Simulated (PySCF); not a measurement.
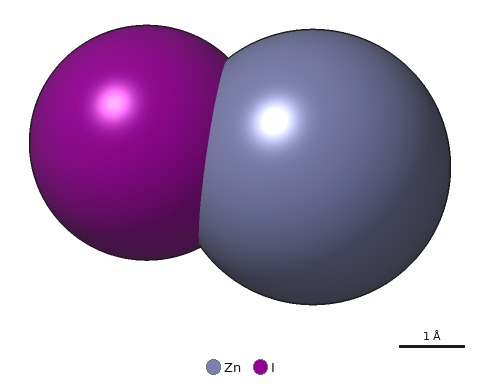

A diatomic species, drawn at its CCSD(T)/3-21G (UHF) bond length. State: neutral, doublet. Singly occupied orbitals: σ↑. Program: PySCF 2.14.0; non-relativistic.

Give the equilibrium distance, the harmonic wavenumber and the dissociation energy to ground-configuration atoms with CCSD(T)/3-21G (UHF); CCSD/3-21G (UHF); HF/3-21G (UHF); HSE06/3-21G (UKS); PBE0/3-21G (UKS); TPSSh/3-21G (UKS); r2SCAN0/3-21G (UKS).

The species is ZnI.

| level | r_e (Å) | ω_e (cm⁻¹) | D_e (eV) |
| --- | --- | --- | --- |
| CCSD(T)/3-21G (UHF) | 2.619 | 212 | 1.41 |
| CCSD/3-21G (UHF) | 2.619 | 212 | 1.39 |
| HF/3-21G (UHF) | 2.621 | 216 | 1.56 |
| HSE06/3-21G (UKS) | 2.568 | 218 | 2.09 |
| PBE0/3-21G (UKS) | 2.567 | 219 | 2.08 |
| TPSSh/3-21G (UKS) | 2.574 | 218 | 2.22 |
| r2SCAN0/3-21G (UKS) | 2.560 | 222 | 2.16 |
